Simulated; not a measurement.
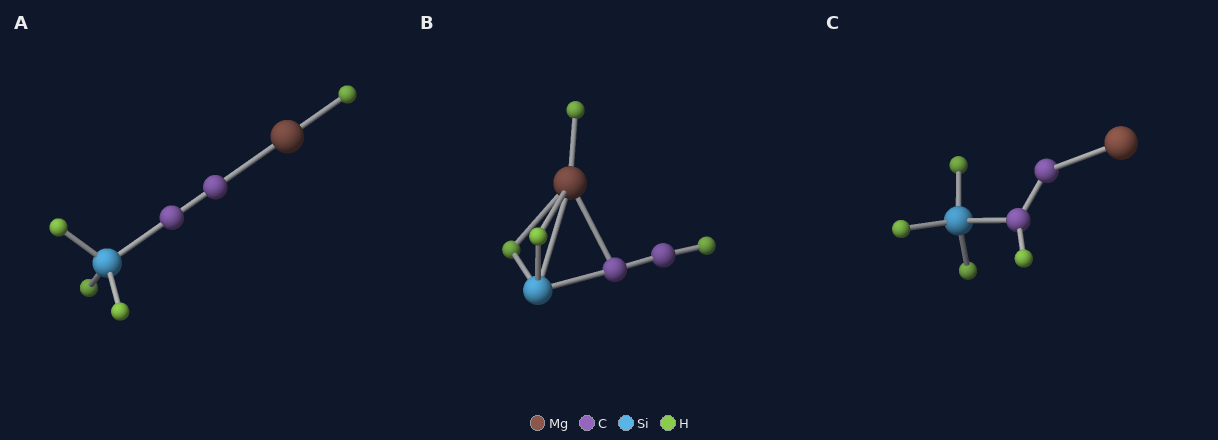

3 stationary structures of one formula. Geometries: PBE0-D4/def2-TZVP. Electronic energies: PBE-D4/def2-TZVPP, without zero-point energy. No frequency run is at hand to confirm each as a minimum. Each is one conformer, not always the lowest.

> Rank them by energy, lowest first.

A is lowest; B lies 6.8 kcal/mol above it (Cs), C lies 29.1 kcal/mol above it (Cs).

Cost: 3 timed runs behind this (PBE-D4/def2-TZVPP; inputs of 8 atoms) took 1.9 to 3.3 s of wall time each, on 2 threads of Arm Neoverse V1. The hosts were shared, so the times are rough. The program was a development build.
